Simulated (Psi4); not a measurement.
**Polarizability calculation of MoH4**

System: MoH4.
Method: BP86/def2-QZVPPD, RKS (Psi4 1.11).

The run did not end well. The geometry comes from this level: GFN2-xTB.

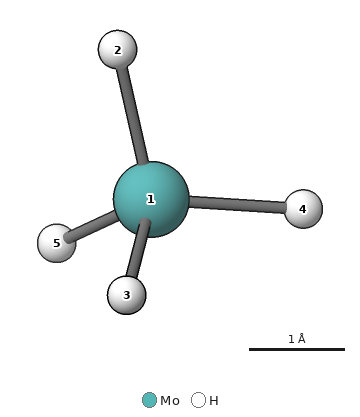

*The input geometry (ball-and-stick view, seen at a tilt; atoms are numbered from 1 in the order of the input). Sticks mark near contacts.*

What the run reported:

- outcome: not converged
- hardware: 1 thread of Intel Xeon (Sapphire Rapids), 64 GiB of memory available, shared host
- wall time: 3.2 min
- peak memory: 1.1 GiB

Diagnosis:

The run did not converge: “psi4.driver.p4util.exceptions.SCFConvergenceError: Could not converge SCF iterations in 100 iterations.” Its last values are not results.

Input file (h4mo.py):
```python
import psi4

psi4.set_memory('1600 MB')
psi4.set_num_threads(1)
psi4.set_output_file('psi4.out', False)

molecule = psi4.geometry("""
0 1
Mo    -0.00234326     0.00374166    -0.00243775
H      0.02080588    -0.03530008     3.16079371
H      2.97350295     0.01551465    -1.07017080
H     -1.50688651     2.59187276    -1.01914820
H     -1.48506017    -2.57582899    -1.06901807
units bohr
symmetry c1
""")

psi4.set_options({
    'basis': 'def2-QZVPPD',
    'puream': True,
    'scf_type': 'df',
    'dft_radial_points': 99,
    'dft_spherical_points': 590,
})

e = psi4.properties('bp86', properties=['dipole_polarizabilities'], molecule=molecule)
print(f'total energy {e:.8f} hartree = {e * 27.211386:.5f} eV')
```

Run as:
```bash
python h4mo.py
```

Log:
```
Psi4 1.11 release

   => Loading Basis Set <=

    Name: DEF2-QZVPPD
    Role: ORBITAL
    Keyword: BASIS

    !!!  WARNING: ECP capability is in beta. Please check occupations closely.  !!!

         ---------------------------------------------------------
                                   SCF
                              RKS Reference
                        1 Threads,   1525 MiB Core
         ---------------------------------------------------------

  ==> Geometry <==

    Molecular point group: c1
    Full point group: C1

    Geometry (in Bohr), charge = 0, multiplicity = 1:

       Center              X                  Y                   Z               Mass
    ------------   -----------------  -----------------  -----------------  -----------------
         MO          -0.000116023156     0.000184964710    -0.000120694162    97.905404820000
         H            0.023033116844    -0.038856775290     3.163110765838     1.007825032230
         H            2.975730186844     0.011957954710    -1.067853744162     1.007825032230
         H           -1.504659273156     2.588316064710    -1.016831144162     1.007825032230
         H           -1.482832933156    -2.579385685290    -1.066701014162     1.007825032230

  Running in c1 symmetry.

  Rotational constants: A =      2.24478  B =      2.23909  C =      2.23772 [cm^-1]
  Rotational constants: A =  67296.66155  B =  67126.33570  C =  67085.02875 [MHz]
  Nuclear repulsion =   18.873028318452580

  Charge       = 0
  Multiplicity = 1
  Electrons    = 18
  Nalpha       = 9
  Nbeta        = 9

  ==> Algorithm <==

  SCF Algorithm Type is DF.
  DIIS enabled.
  MOM disabled.
  Fractional occupation disabled.
  Guess Type is SAD.
  Energy threshold   = 1.00e-06
  Density threshold  = 1.00e-06
  Integral threshold = 1.00e-12

  ==> Primary Basis <==

  Basis Set: DEF2-QZVPPD
    Blend: DEF2-QZVPPD
    Number of shells: 65
    Number of basis functions: 213
    Number of Cartesian functions: 258
    Spherical Harmonics?: true
    Max angular momentum: 4

  Core potential: DEF2-QZVPPD
    Number of shells: 4
    Number of ECP primitives: 14
    Number of ECP core electrons: 28
    Max angular momentum: 3

  ==> DFT Potential <==

   => LibXC <=

    Version 7.1.2

   => Composite Functional: BP86 <=

    BP86 GGA Exchange-Correlation Functional

    Deriv               =              1
    GGA                 =           TRUE
    Meta                =          FALSE

    Exchange Hybrid     =          FALSE
    MP2 Hybrid          =          FALSE

   => Exchange Functionals <=

    1.0000     XC_GGA_X_B88

   => Correlation Functionals <=

    1.0000     XC_GGA_C_P86

   => LibXC Density Thresholds  <==

    XC_GGA_C_P86:  1.00E-15
    XC_GGA_X_B88:  1.00E-15

   => Molecular Quadrature <=

    Radial Scheme          =       TREUTLER
    Pruning Scheme         =           NONE
    Nuclear Scheme         =       TREUTLER

    Blocking Scheme        =         OCTREE
    BS radius alpha        =              1
    Pruning alpha          =              1
    Radial Points          =             99
    Spherical Points       =            590
    Total Points           =         282606
    Total Blocks           =           2109
    Max Points             =            256
    Max Functions          =            213
    Weights Tolerance      =       1.00E-15

   => Loading Basis Set <=

    Name: (DEF2-QZVPPD AUX)
    Role: JKFIT
    Keyword: DF_BASIS_SCF

  ==> Integral Setup <==

  DFHelper Memory: AOs need 0.125 GiB; user supplied 0.125 GiB.
  SCF_SUBTYPE=INCORE selected. In-core MEM_DF algorithm will be used.
  Using in-core AOs.

  ==> MemDFJK: Density-Fitted J/K Matrices <==

    J tasked:                   Yes
    K tasked:                    No
    wK tasked:                   No
    Memory [MiB]:               127
    Algorithm:                 Core
    Schwarz Cutoff:           1E-12
    Mask sparsity (%):       0.1367
    Fitting Condition:        1E-10

   => Auxiliary Basis Set <=

  Basis Set: (DEF2-QZVPPD AUX)
    Blend: DEF2-UNIVERSAL-JKFIT
    Number of shells: 73
    Number of basis functions: 327
    Number of Cartesian functions: 464
    Spherical Harmonics?: true
    Max angular momentum: 6

  Cached 50.0% of DFT collocation blocks in 0.693 [GiB].

  Minimum eigenvalue in the overlap matrix is 1.5662730819E-04.
  Reciprocal condition number of the overlap matrix is 1.9153507645E-05.
    Using symmetric orthogonalization.

  ==> Pre-Iterations <==

  SCF Guess: Superposition of Atomic Densities via on-the-fly atomic UHF (no occupation information).

   -------------------------
    Irrep   Nso     Nmo
   -------------------------
     A        213     213
   -------------------------
    Total     213     213
   -------------------------

  ==> Iterations <==

                           Total Energy        Delta E     RMS |[F,P]|

   @DF-RKS iter SAD:   -70.34670937071880   -7.03467e+01   0.00000e+00
   @DF-RKS iter   1:   -70.48472541084068   -1.38016e-01   1.53826e-03 DIIS/ADIIS
   @DF-RKS iter   2:   -70.23130847134459    2.53417e-01   3.86761e-03 DIIS/ADIIS
   @DF-RKS iter   3:   -70.52585825271268   -2.94550e-01   1.10505e-03 DIIS/ADIIS
   @DF-RKS iter   4:   -70.53026103189404   -4.40278e-03   1.00086e-03 DIIS/ADIIS
   @DF-RKS iter   5:   -70.53983001391136   -9.56898e-03   7.77632e-04 DIIS/ADIIS
   @DF-RKS iter   6:   -70.53579253164150    4.03748e-03   8.84796e-04 DIIS/ADIIS
   @DF-RKS iter   7:   -70.53305266320996    2.73987e-03   9.63481e-04 DIIS/ADIIS
   @DF-RKS iter   8:   -70.53238217969366    6.70484e-04   9.84798e-04 DIIS/ADIIS
   @DF-RKS iter   9:   -70.53596076681865   -3.57859e-03   8.86899e-04 DIIS/ADIIS
[... 81 lines of further cycles ...]
   @DF-RKS iter  91:   -70.52283150165722   -2.84264e-03   1.22237e-03 DIIS/ADIIS
   @DF-RKS iter  92:   -70.52811096072685   -5.27946e-03   1.09836e-03 DIIS/ADIIS
   @DF-RKS iter  93:   -70.54003513858474   -1.19242e-02   7.61604e-04 DIIS/ADIIS
   @DF-RKS iter  94:   -70.53562271746635    4.41242e-03   9.01321e-04 DIIS/ADIIS
   @DF-RKS iter  95:   -70.52686311171655    8.75961e-03   1.13112e-03 DIIS/ADIIS
   @DF-RKS iter  96:   -70.53876510440313   -1.19020e-02   8.01752e-04 DIIS/ADIIS
   @DF-RKS iter  97:   -70.53137183769527    7.39327e-03   1.01538e-03 DIIS/ADIIS
   @DF-RKS iter  98:   -70.54139557354908   -1.00237e-02   7.12753e-04 DIIS/ADIIS
   @DF-RKS iter  99:   -70.54049317070255    9.02403e-04   7.58374e-04 DIIS/ADIIS
   @DF-RKS iter 100:   -70.53933838913429    1.15478e-03   7.76628e-04 DIIS/ADIIS

PsiException: Could not converge SCF iterations in 100 iterations.

  Failed to converge.
```

Standard output:
```
Traceback (most recent call last):
  [frames left out]
psi4.driver.p4util.exceptions.SCFConvergenceError: Could not converge SCF iterations in 100 iterations.
```
